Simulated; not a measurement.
# Electron bands of 1T-ZnCl₂ monolayer in an electric field

1T-ZnCl₂ monolayer; a = 3.557 Å in the plane. Calculated with the PBE functional (a plane-wave cutoff of 420 eV and 18 × 18 × 1 k-points). The field stands at right angles to the layer. Each panel has its zero at its own valence-band top.

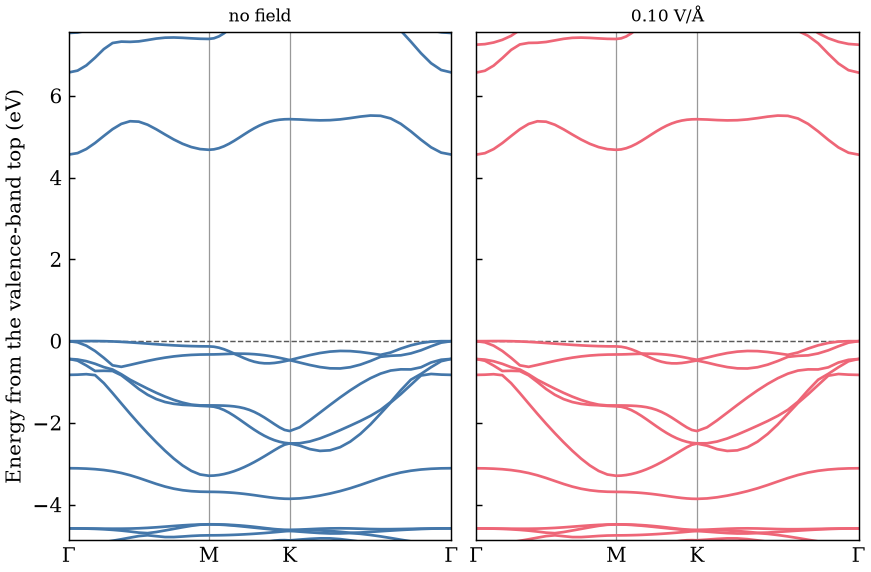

| field | gap on the path (eV) | smallest vertical gap (eV) | valence top | conduction bottom |
| --- | --- | --- | --- | --- |
| no field | 4.56 | 4.57 | between Γ and M (about 19 % of the way from Γ) | Γ |
| 0.10 V/Å | 4.56 | 4.56 | between Γ and M (about 19 % of the way from Γ) | Γ |

The gap on this path changes by less than 0.01 eV. PBE as a rule gives too small a gap, so the measured one is probably larger.

Measured cost of the runs behind these results (PBE-D3(BJ), ZnCl2, 3 atoms, k-mesh 18×18×1, cutoff 420 eV), all on 2 threads of Arm Neoverse V1, shared host:

| run | wall time |
| --- | --- |
| SCF, bands and DOS | 14 s |
| SCF and bands | 14 s |
